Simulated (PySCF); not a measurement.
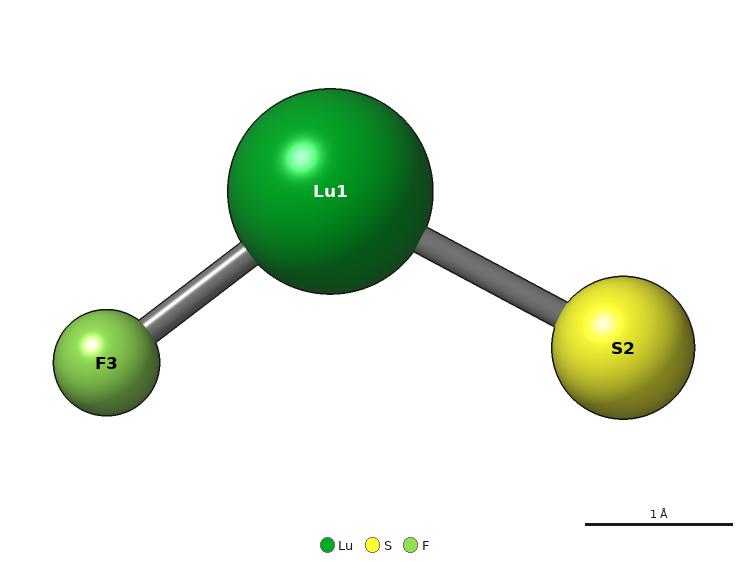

The view is orthographic, and the bar gives the scale. The species is neutral and a spin singlet. The geometry was computed by an optimisation with PBE0/def2-SVP with core potentials.

Reconstruct the coordinates (Å) as seen: x to the right, y up, z towards the viewer, origin at the mean of the atomic positions.

```xyz
3
LuSF
Lu  -0.16   0.75  -0.04
S    1.84  -0.32   0.04
F   -1.69  -0.42   0.00
```

The search tried a few shapes and spins; others may lie lower.

The calculation behind this (3 atoms in its input) took 39 s of wall time on 4 threads (processor not recorded).
